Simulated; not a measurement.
# BH₅O₃: geometry relaxation

- system: BH₅O₃
- method: RKS BLYP-D4/def2-SVP

The input holds or restrains some coordinates. It belongs to a series of runs on one base structure; here: pulled along the bonds that form and break, towards end B.

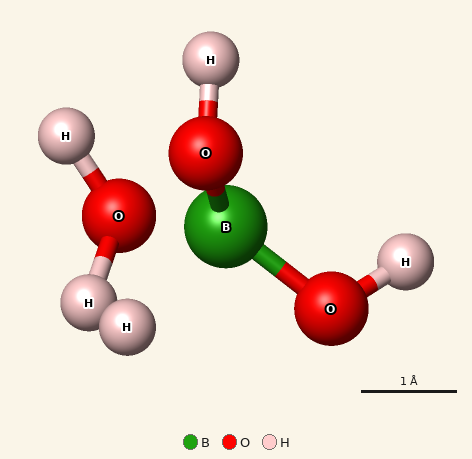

**Figure 1.** The starting structure (ball-and-stick view, seen at a tilt). Bond lengths as drawn: B–O 1.41 Å and H–O 1.01 to 1.23 Å.

### Results in brief

| quantity | value |
| --- | --- |
| outcome | converged under the restraints of the input |
| total energy | −6894.6812 eV |
| mean-field energy | −6894.4482 eV |
| largest force (length of the vector) at the end, held atoms and coordinates included | 0.658 eV/Å |
| hardware | 1 thread of Intel Xeon (Granite Rapids), 32 GiB of memory available, shared host |
| wall time | 8.9 s |
| peak memory | 0.15 GiB |

### Input file
```yaml
crystal:
  periodic: [false, false, false]
  atoms:
    - { symbol: B, position_ang: [0.0, 0.0, 0.0] }
    - { symbol: O, position_ang: [0.0, 0.0, 1.76] }
    - { symbol: H, position_ang: [-0.9095, -0.2814, 2.0971] }
    - { symbol: O, position_ang: [1.2211, 0.0, -0.705] }
    - { symbol: H, position_ang: [1.5209, -0.9519, -0.8599] }
    - { symbol: O, position_ang: [-1.2211, 0.0, -0.705] }
    - { symbol: H, position_ang: [-1.7308, -0.8467, -0.4965] }
    - { symbol: H, position_ang: [0.0668, 1.4124, 0.4698] }
    - { symbol: H, position_ang: [0.0544, 1.1498, 1.3187] }
basis:
  gaussian: { orbitals: def2-SVP }
hamiltonian:
  xc: blyp
  dispersion: d4
relax:
  f_tol: 0.15
  max_steps: 25
  restrain:
    - { distance: [0, 7], at: 1.19, k: 30.0 }
    - { distance: [8, 1], at: 1.01, k: 30.0 }
    - { distance: [0, 1], at: 2.61, k: 30.0 }
    - { distance: [8, 7], at: 1.86, k: 30.0 }
output:
  orbitals: {}
```

Command:
```bash
dft run input.yaml --threads 1 --pin off --max-ram 2048MiB --backend cpu --events-out ev --progress --plain --runs-dir out
```

### Output
```
The last accepted step is kept in [file] (removed where the run ends without a failure and the disk answers)
Engine: dft, x86_64-unknown-linux-gnu
Functional definition: BLYP
  parameter beta = 0.0042
  parameter a = 0.04918
  parameter b = 0.132
  parameter c = 0.2533
  parameter d = 0.349
  exchange = b88_x(beta = beta)
  correlation = lyp_c(a = a, b = b, c = c, d = d)
873 factors; their error is unknown
mean field evaluation 1: about -6879.4362 eV, gradient 8.4e1 eV
mean field evaluation 2: about -6834.5590 eV, gradient 1.7e2 eV
mean field evaluation 4: about -6891.7378 eV, gradient 9.5e0 eV
mean field evaluation 8: about -6891.9244 eV, gradient 9.8e-2 eV
mean field evaluation 16: about -6891.9052 eV, gradient 4.6e-5 eV
mean field -6891.90524657 eV, -253.2728463103 hartree, gradient 4.6e-5 eV, S^2 0.000000; 0 other end points of the search recorded, 0 dependent functions left out
the calculation of the forces begins
reference -6891.90554232 eV, -253.2728571791 hartree; 17, 17 occupied and 64, 64 virtual orbitals, 873 factors
relax step   1: F+E_penalty+E_count = -6892.15968502 eV  Δ(F+E_penalty+E_count) = +0.000e0 eV  max|allowed force component| = 3.522e0 eV/Å  E_restraint = 27.08387916 eV  max|allowed force component, restraints' pulls added| = 3.260e1 eV/Å  Δτ_max = 0.0000 Å  (27 SCF iters, accepted)
  distance B 0 - H 7 = 1.4900 Å
  distance H 8 - O 1 = 1.2328 Å
  distance B 0 - O 1 = 1.7600 Å
  distance H 8 - H 7 = 0.8887 Å
these checks for a lower state are left out or cut short: starts, cluster_reference, orbital_swaps, neighbouring_geometries, increment
873 factors; their error is unknown
mean field -6892.49409657 eV, -253.2944861486 hartree, gradient 7.7e-6 eV, S^2 0.000000; 0 other end points of the search recorded, 0 dependent functions left out
the calculation of the forces begins
reference -6892.49439329 eV, -253.2944970527 hartree; 17, 17 occupied and 64, 64 virtual orbitals, 873 factors
relax step   2: F+E_penalty+E_count = -6892.74730358 eV  Δ(F+E_penalty+E_count) = -5.876e-1 eV  max|allowed force component| = 4.484e0 eV/Å  E_restraint = 11.79419456 eV  max|allowed force component, restraints' pulls added| = 1.939e1 eV/Å  Δτ_max = 0.1950 Å  (35 SCF iters, accepted)
  distance B 0 - H 7 = 1.3870 Å
  distance H 8 - O 1 = 1.1579 Å
  distance B 0 - O 1 = 2.0120 Å
  distance H 8 - H 7 = 1.2534 Å
these checks for a lower state are left out or cut short: starts, cluster_reference, orbital_swaps, neighbouring_geometries, increment
873 factors; their error is unknown
mean field evaluation 32: about -6893.4334 eV, gradient 5.6e-6 eV
mean field -6893.43338290 eV, -253.3290042846 hartree, gradient 5.6e-6 eV, S^2 0.000000; 0 other end points of the search recorded, 0 dependent functions left out
the calculation of the forces begins
reference -6893.43367634 eV, -253.3290150683 hartree; 17, 17 occupied and 64, 64 virtual orbitals, 873 factors
relax step   3: F+E_penalty+E_count = -6893.67118622 eV  Δ(F+E_penalty+E_count) = -9.239e-1 eV  max|allowed force component| = 3.476e0 eV/Å  E_restraint = 2.71537350 eV  max|allowed force component, restraints' pulls added| = 9.063e0 eV/Å  Δτ_max = 0.1948 Å  (34 SCF iters, accepted)
  distance B 0 - H 7 = 1.2571 Å
  distance H 8 - O 1 = 1.0346 Å
  distance B 0 - O 1 = 2.2975 Å
  distance H 8 - H 7 = 1.5802 Å
these checks for a lower state are left out or cut short: starts, cluster_reference, orbital_swaps, neighbouring_geometries, increment
873 factors; their error is unknown
mean field -6893.93759659 eV, -253.3475337961 hartree, gradient 2.3e-5 eV, S^2 0.000000; 0 other end points of the search recorded, 0 dependent functions left out
the calculation of the forces begins
reference -6893.93788536 eV, -253.3475444079 hartree; 17, 17 occupied and 64, 64 virtual orbitals, 873 factors
relax step   4: F+E_penalty+E_count = -6894.16529720 eV  Δ(F+E_penalty+E_count) = -4.941e-1 eV  max|allowed force component| = 9.802e-1 eV/Å  E_restraint = 0.09179415 eV  max|allowed force component, restraints' pulls added| = 2.241e0 eV/Å  Δτ_max = 0.1940 Å  (32 SCF iters, accepted)
  distance B 0 - H 7 = 1.1853 Å
  distance H 8 - O 1 = 0.9711 Å
  distance B 0 - O 1 = 2.5573 Å
  distance H 8 - H 7 = 1.8176 Å
these checks for a lower state are left out or cut short: starts, cluster_reference, orbital_swaps, neighbouring_geometries, increment
873 factors; their error is unknown
mean field -6894.23031780 eV, -253.3582911020 hartree, gradient 1.2e-5 eV, S^2 0.000000; 0 other end points of the search recorded, 0 dependent functions left out
the calculation of the forces begins
reference -6894.23061094 eV, -253.3583018748 hartree; 17, 17 occupied and 64, 64 virtual orbitals, 873 factors
relax step   5: F+E_penalty+E_count = -6894.46081346 eV  Δ(F+E_penalty+E_count) = -2.955e-1 eV  max|allowed force component| = 7.504e-1 eV/Å  E_restraint = 0.02456497 eV  max|allowed force component, restraints' pulls added| = 7.504e-1 eV/Å  Δτ_max = 0.1987 Å  (34 SCF iters, accepted)
  distance B 0 - H 7 = 1.2130 Å
  distance H 8 - O 1 = 0.9863 Å
  distance B 0 - O 1 = 2.6218 Å
  distance H 8 - H 7 = 1.8801 Å
these checks for a lower state are left out or cut short: starts, cluster_reference, orbital_swaps, neighbouring_geometries, increment
873 factors; their error is unknown
mean field -6894.35197196 eV, -253.3627618101 hartree, gradient 1.7e-5 eV, S^2 0.000000; 0 other end points of the search recorded, 0 dependent functions left out
the calculation of the forces begins
reference -6894.35226376 eV, -253.3627725335 hartree; 17, 17 occupied and 64, 64 virtual orbitals, 873 factors
relax step   6: F+E_penalty+E_count = -6894.58539800 eV  Δ(F+E_penalty+E_count) = -1.246e-1 eV  max|allowed force component| = 5.819e-1 eV/Å  E_restraint = 0.01567175 eV  max|allowed force component, restraints' pulls added| = 7.325e-1 eV/Å  Δτ_max = 0.2000 Å  (32 SCF iters, accepted)
  distance B 0 - H 7 = 1.2080 Å
  distance H 8 - O 1 = 0.9936 Å
  distance B 0 - O 1 = 2.6156 Å
  distance H 8 - H 7 = 1.8805 Å
these checks for a lower state are left out or cut short: starts, cluster_reference, orbital_swaps, neighbouring_geometries, increment
873 factors; their error is unknown
mean field evaluation 64: about -6894.3680 eV, gradient 1.3e-5 eV
mean field -6894.36802315 eV, -253.3633516801 hartree, gradient 1.3e-5 eV, S^2 0.000000; 0 other end points of the search recorded, 0 dependent functions left out
the calculation of the forces begins
reference -6894.36831257 eV, -253.3633623164 hartree; 17, 17 occupied and 64, 64 virtual orbitals, 873 factors
relax step   7: F+E_penalty+E_count = -6894.59982901 eV  Δ(F+E_penalty+E_count) = -1.443e-2 eV  max|allowed force component| = 1.479e0 eV/Å  E_restraint = 0.01233717 eV  max|allowed force component, restraints' pulls added| = 1.479e0 eV/Å  Δτ_max = 0.1932 Å  (32 SCF iters, accepted)
  distance B 0 - H 7 = 1.2103 Å
  distance H 8 - O 1 = 1.0051 Å
  distance B 0 - O 1 = 2.6271 Å
  distance H 8 - H 7 = 1.8698 Å
these checks for a lower state are left out or cut short: starts, cluster_reference, orbital_swaps, neighbouring_geometries, increment
873 factors; their error is unknown
mean field -6894.44792167 eV, -253.3662878966 hartree, gradient 1.0e-5 eV, S^2 0.000000; 0 other end points of the search recorded, 0 dependent functions left out
the calculation of the forces begins
reference -6894.44820825 eV, -253.3662984283 hartree; 17, 17 occupied and 64, 64 virtual orbitals, 873 factors
relax step   8: F+E_penalty+E_count = -6894.68091733 eV  Δ(F+E_penalty+E_count) = -8.109e-2 eV  max|allowed force component| = 5.287e-1 eV/Å  E_restraint = 0.00673231 eV  max|allowed force component, restraints' pulls added| = 1.030e-1 eV/Å  Δτ_max = 0.0709 Å  (29 SCF iters, accepted)
```

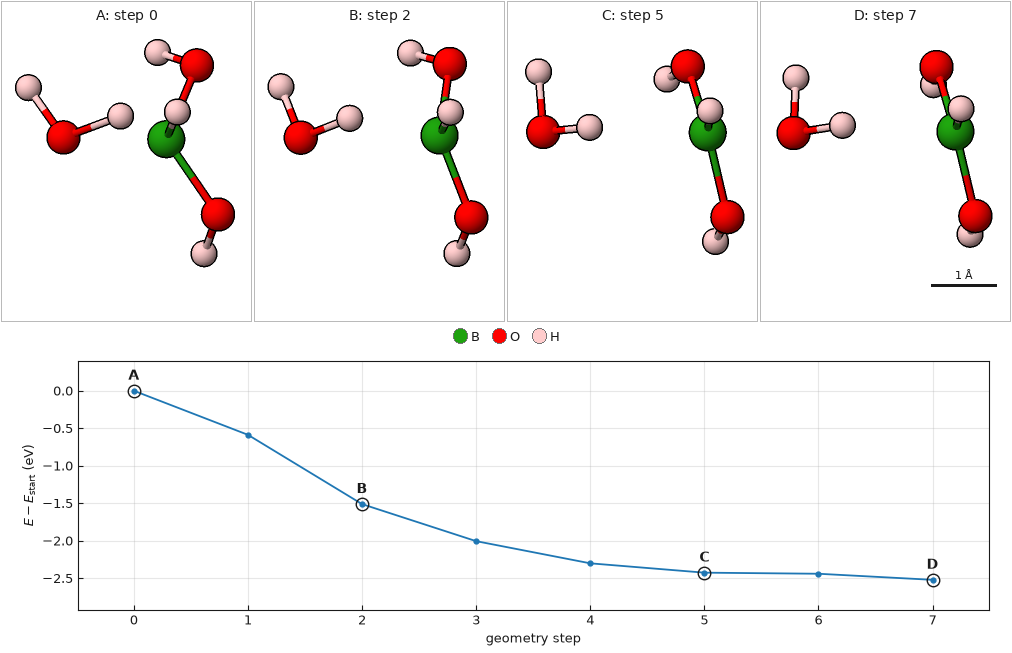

**Figure 2.** Frames of the restrained relaxation (ball-and-stick view, seen at a tilt) above the curves, on which the letters mark them (the first geometry is step 0 here and step 1 in the log).

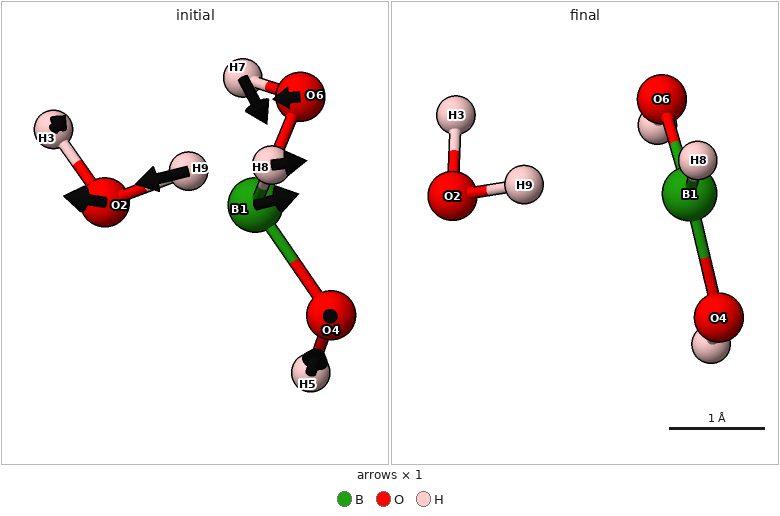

**Figure 3.** Before (left) and after (right) the restrained relaxation, at one scale (ball-and-stick view, seen at a tilt). The black arrows give the displacements, at true length. The energy falls by 2.521 eV in 7 geometry steps. Largest force component: 3.5 eV/Å at the start, 0.53 eV/Å at the end. H9 moves most after the best rigid fit: 0.59 Å. By element the largest moves are H 0.59 Å, B 0.53 Å, O 0.50 Å. Among the contacts that change: B1–H8 1.490 → 1.200 Å, O2–H9 1.233 → 0.992 Å, B1–O4 1.410 → 1.367 Å, B1–O6 1.410 → 1.377 Å. Among the angles that change: O4–B1–H8 96.8° → 116.5°, O6–B1–H8 101.3° → 115.8°, H3–O2–H9 114.8° → 100.6°. (Atoms are counted from 1 in the order of the input.)

```
  distance B 0 - H 7 = 1.2001 Å
  distance H 8 - O 1 = 0.9925 Å
  distance B 0 - O 1 = 2.6125 Å
  distance H 8 - H 7 = 1.8657 Å
873 factors; their error is unknown
mean field -6894.44792167 eV, -253.3662878966 hartree, gradient 1.0e-5 eV, S^2 0.000000; 1 other end points of the search recorded, 0 dependent functions left out
the calculation of the forces begins
reference -6894.44820825 eV, -253.3662984283 hartree; 17, 17 occupied and 64, 64 virtual orbitals, 873 factors
Total energy: -6894.68120391 eV, -253.3748608608 hartree
Atom 0 at     0.019046     0.411614    -0.323727 Å, force    -0.004555    -0.295388    -0.169338 eV/Å
Atom 1 at    -0.060424     0.036987     2.260575 Å, force     0.130974     0.474005    -0.110540 eV/Å
Atom 2 at    -1.005365    -0.068205     2.029961 Å, force    -0.024896    -0.012696     0.002287 eV/Å
Atom 3 at     1.206781    -0.128149    -0.730528 Å, force     0.047757    -0.006204    -0.062838 eV/Å
Atom 4 at     1.170236    -1.045195    -1.061817 Å, force    -0.050567    -0.004911     0.032915 eV/Å
Atom 5 at    -1.236784    -0.140026    -0.443028 Å, force    -0.102952     0.018458    -0.045836 eV/Å
Atom 6 at    -1.278034    -1.044229    -0.808109 Å, force     0.091414    -0.000972     0.008325 eV/Å
Atom 7 at     0.057776     1.534856     0.097144 Å, force     0.010711     0.356365    -0.033920 eV/Å
Atom 8 at     0.128568     0.924546     1.858728 Å, force    -0.097887    -0.528657     0.378946 eV/Å
Dipole moment:    -0.245867    -0.389093    -0.366375 e Å
```

### Trajectory as extended XYZ (Å, eV, eV/Å), 8 frames, from step=1 to step=8
```
9
Properties=species:S:1:pos:R:3:forces:R:3 step=1 energy=-6892.15968
B     0.0000    0.0000    0.0000    0.3466   3.5222   0.0446
O     0.0000    0.0000    1.7600   -1.0731  -3.2726   0.4006
H    -0.9095   -0.2814    2.0971    1.0492   0.3246  -0.2838
O     1.2211    0.0000   -0.7050   -0.1738  -2.4055   1.0551
H     1.5209   -0.9519   -0.8599   -0.2328   1.1977  -0.0156
O    -1.2211    0.0000   -0.7050   -0.2629  -2.3616   1.3201
H    -1.7308   -0.8467   -0.4965    0.3740   1.1380  -0.3840
H     0.0668    1.4124    0.4698    0.1918   1.9769  -1.9225
H     0.0544    1.1498    1.3187   -0.2190  -0.1198  -0.2147
9
Properties=species:S:1:pos:R:3:forces:R:3 step=2 energy=-6892.74730
B     0.0038    0.0918   -0.1021    0.5537   4.4839  -0.2707
O     0.0052   -0.0023    1.9077    0.2386   0.4995  -0.9004
H    -0.9173   -0.2859    2.1064    0.0999   0.5737   0.0910
O     1.2374   -0.0108   -0.7150    0.3323  -2.1113   0.6509
H     1.5178   -0.9512   -0.8593   -0.0869   0.4661  -0.2411
O    -1.2359   -0.0113   -0.7173   -0.6943  -2.0517   0.9361
H    -1.7272   -0.8448   -0.4941    0.2264   0.4853  -0.4334
H     0.0687    1.4249    0.2753   -0.0875  -0.0746  -0.1151
H     0.0494    1.0719    1.4777   -0.5823  -2.2709   0.2827
9
Properties=species:S:1:pos:R:3:forces:R:3 step=3 energy=-6893.67119
B     0.0112    0.2142   -0.2468    0.1316   3.4760  -0.3222
O     0.0173    0.0212    2.0426    0.1114   0.6320  -0.4953
H    -0.9208   -0.2719    2.1093    0.2111   0.6257   0.0101
O     1.2570   -0.0319   -0.7208    0.6124  -1.3135   0.2881
H     1.5153   -0.9580   -0.8630   -0.0357  -0.3456  -0.3679
O    -1.2555   -0.0301   -0.7223   -0.4967  -1.1405   0.4583
H    -1.7230   -0.8513   -0.4958    0.0981  -0.3215  -0.2965
H     0.0656    1.4127    0.1286   -0.1633   0.0520   0.0848
H     0.0347    0.9772    1.6474   -0.4688  -1.6647   0.6406
9
Properties=species:S:1:pos:R:3:forces:R:3 step=4 energy=-6894.16530
B     0.0128    0.3502   -0.3851    0.2047   0.0018  -0.5333
O     0.0222    0.0173    2.1504   -0.1906  -0.7584   0.2246
H    -0.9221   -0.2527    2.1105    0.2081   0.2845   0.0484
O     1.2881   -0.0653   -0.7182   -0.6582   0.0005   0.3704
H     1.5006   -0.9944   -0.8776   -0.2565  -0.4880  -0.2693
O    -1.2804   -0.0525   -0.7223    0.6009   0.2008   0.3556
H    -1.7043   -0.8893   -0.5001    0.2855  -0.5873  -0.1830
H     0.0607    1.4544    0.0433   -0.0922   0.9802   0.1076
H     0.0242    0.9144    1.7784   -0.1017   0.3658  -0.1209
9
Properties=species:S:1:pos:R:3:forces:R:3 step=5 energy=-6894.46081
B     0.0223    0.4342   -0.4128   -0.0208  -0.2010   0.0377
O    -0.0040   -0.0296    2.1676   -0.2229   0.0559  -0.0174
H    -0.9725   -0.2012    2.1622    0.2419   0.1748  -0.0082
O     1.2479   -0.0858   -0.6952    0.3356  -0.3101   0.0052
H     1.3658   -1.0326   -0.9135   -0.3752   0.1935  -0.0321
O    -1.2413   -0.0508   -0.6580   -0.6018  -0.5046   0.3708
H    -1.5379   -0.9868   -0.5478    0.7504   0.5626  -0.3491
H     0.0660    1.5679    0.0161   -0.0523   0.2728  -0.2159
H     0.0554    0.8669    1.7606   -0.0548  -0.2440   0.2091
9
Properties=species:S:1:pos:R:3:forces:R:3 step=6 energy=-6894.58540
B     0.0376    0.4350   -0.4019   -0.2921  -0.1121   0.3575
O    -0.1044   -0.0556    2.1634    0.1046   0.4191   0.0755
H    -1.0853   -0.0459    2.1060    0.2425   0.0979  -0.0917
O     1.2383   -0.0687   -0.7918    0.2764  -0.3520  -0.0731
H     1.2946   -1.0199   -1.0097   -0.1995   0.0970  -0.0632
O    -1.2320   -0.0904   -0.4823   -0.2403  -0.4628  -0.0747
H    -1.3719   -1.0609   -0.5853    0.4004   0.5104  -0.1629
H     0.0892    1.5463    0.0688   -0.0437   0.3843  -0.2794
H     0.1357    0.8423    1.8120   -0.2483  -0.5819   0.3119
9
Properties=species:S:1:pos:R:3:forces:R:3 step=7 energy=-6894.59983
B     0.0234    0.4073   -0.3050   -0.2446   0.0381  -0.5311
O    -0.0708    0.0226    2.2920   -1.0100   0.7482  -0.8547
H    -1.0397   -0.0452    2.0125    1.2238   0.0601   0.4077
O     1.2115   -0.1041   -0.7360    0.1693  -0.6390  -0.0967
H     1.2048   -1.0346   -1.0661   -0.1023   0.4996   0.2021
O    -1.2446   -0.1160   -0.4597   -0.0954  -1.4765  -0.2728
H    -1.3071   -1.0797   -0.7664    0.2568   1.4786   0.4180
H     0.0541    1.5530    0.0838    0.0188   0.1209   0.0551
H     0.1702    0.8788    1.8240   -0.2164  -0.8299   0.6724
9
Properties=species:S:1:pos:R:3:forces:R:3 step=8 energy=-6894.68092
B     0.0190    0.4116   -0.3237   -0.0046  -0.2954  -0.1693
O    -0.0604    0.0370    2.2606    0.1310   0.4740  -0.1105
H    -1.0054   -0.0682    2.0300   -0.0249  -0.0127   0.0023
O     1.2068   -0.1281   -0.7305    0.0478  -0.0062  -0.0628
H     1.1702   -1.0452   -1.0618   -0.0506  -0.0049   0.0329
O    -1.2368   -0.1400   -0.4430   -0.1030   0.0185  -0.0458
H    -1.2780   -1.0442   -0.8081    0.0914  -0.0010   0.0083
H     0.0578    1.5349    0.0971    0.0107   0.3564  -0.0339
H     0.1286    0.9245    1.8587   -0.0979  -0.5287   0.3789
```

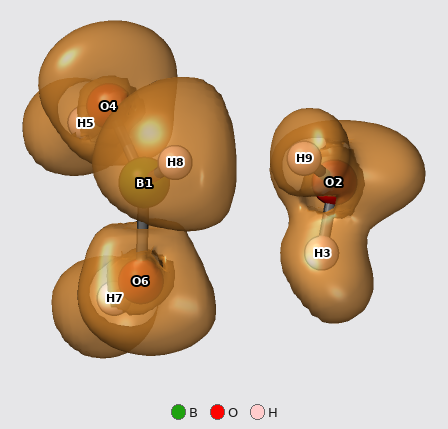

**Figure 4.** Isosurface of the electron localisation function at 0.75 (orange), seen at a tilt. Core shells and regions of very low density are left out. Values along the shortest contacts: B1···H9 (2.24 Å): the ELF is only about 0.20 between them; a non-bonded, intermolecular contact.

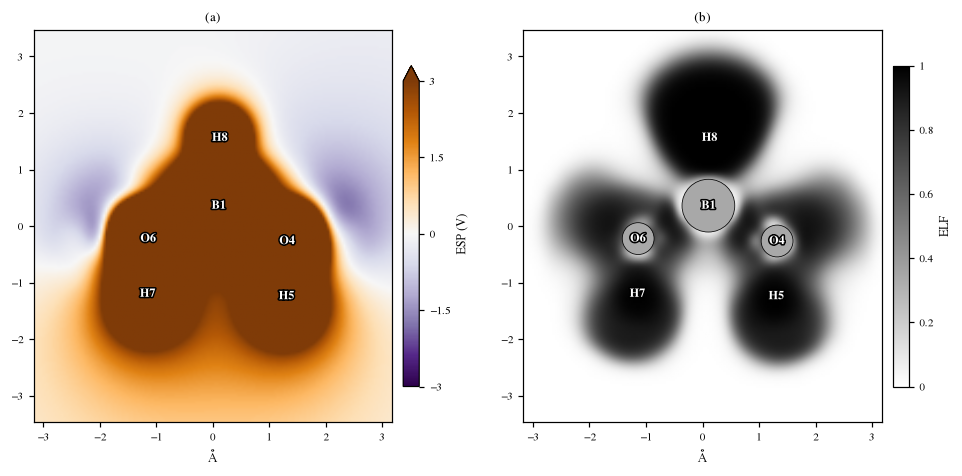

**Figure 5.** (a) molecular electrostatic potential; (b) electron localisation function on the plane of atoms O4, B1 and H8. Grey discs, where drawn, cover atomic cores. The section cuts through B, O and H sites.
